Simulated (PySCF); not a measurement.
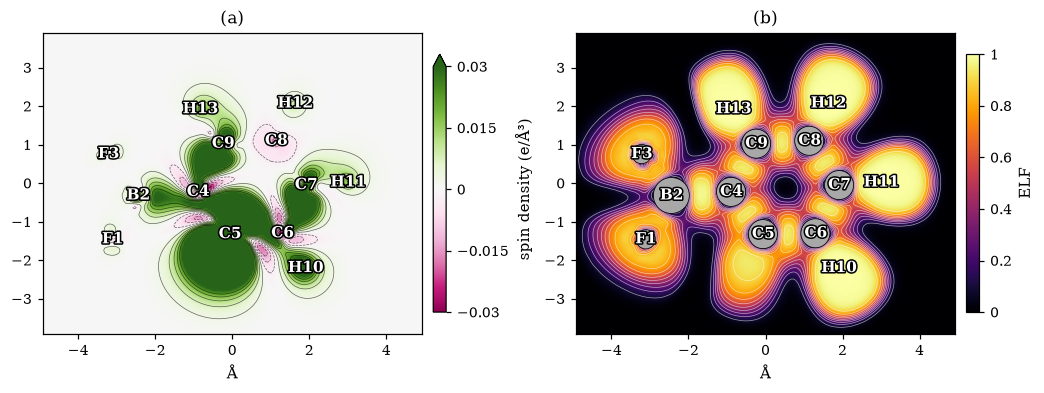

The picture shows: C$_{6}$H$_{4}$BF$_{2}$ (SMILES FB(F)c1[c]cccc1) (doublet). (a) spin density (α minus β); (b) ELF on the molecular plane. Grey discs cover the atomic cores in the ELF map.

Geometry: GFN2-xTB.

All numbers below come from UKS B3LYP, pcH-1 on B C F H, non-relativistic, mean-field spin-orbit, GIAO in PySCF.

```json
{"atom": "F", "x (Å)": "2.9484", "y (Å)": "-1.7624", "z (Å)": "0.0104"}
{"atom": "B", "x (Å)": "2.3996", "y (Å)": "-0.5644", "z (Å)": "-0.0214"}
{"atom": "F", "x (Å)": "3.2746", "y (Å)": "0.4260", "z (Å)": "-0.0703"}
{"atom": "C", "x (Å)": "0.8676", "y (Å)": "-0.3158", "z (Å)": "-0.0048"}
{"atom": "C", "x (Å)": "-0.0663", "y (Å)": "-1.3227", "z (Å)": "0.0342"}
{"atom": "C", "x (Å)": "-1.4190", "y (Å)": "-1.1635", "z (Å)": "0.0483"}
{"atom": "C", "x (Å)": "-1.9049", "y (Å)": "0.1428", "z (Å)": "0.0222"}
{"atom": "C", "x (Å)": "-1.0180", "y (Å)": "1.2079", "z (Å)": "-0.0170"}
{"atom": "C", "x (Å)": "0.3450", "y (Å)": "0.9953", "z (Å)": "-0.0308"}
{"atom": "H", "x (Å)": "-2.0971", "y (Å)": "-2.0026", "z (Å)": "0.0786"}
{"atom": "H", "x (Å)": "-2.9714", "y (Å)": "0.3165", "z (Å)": "0.0334"}
{"atom": "H", "x (Å)": "-1.3991", "y (Å)": "2.2187", "z (Å)": "-0.0378"}
{"atom": "H", "x (Å)": "1.0360", "y (Å)": "1.8248", "z (Å)": "-0.0627"}
```

Q: What does the map show?

A:
- Atoms in the plane: F, B, C and H.
- B–F (1.32 Å): the ELF peaks at about 0.85 between the atoms (a polar covalent bond).
- C–C (1.36 Å): the ELF peaks at about 0.95 between the atoms; localised, covalent bonding.
- C–B (1.55 Å): the ELF peaks at about 1 between the atoms (a shared electron pair).
- C–H (1.08 Å): the ELF climbs to about 1 towards the hydrogen, as it does in any bond to H: an ordinary covalent bond to hydrogen.
- C–C (1.41 Å): the ELF peaks at about 0.95 between the atoms; a covalent bond.
- The ELF also peaks beside C5, F1 and F3, away from the bonds: non-bonding electrons, paired or unpaired.
- The unpaired spin (1 electron) lies mostly on C5 (about 0.8), in electrons by Hirshfeld's partition.

The PySCF run behind this (13 atoms in its input) needed 91 s on one thread of Intel Xeon Platinum 8259CL, with a peak memory of 0.96 GiB. The host was shared, so the time is rough.
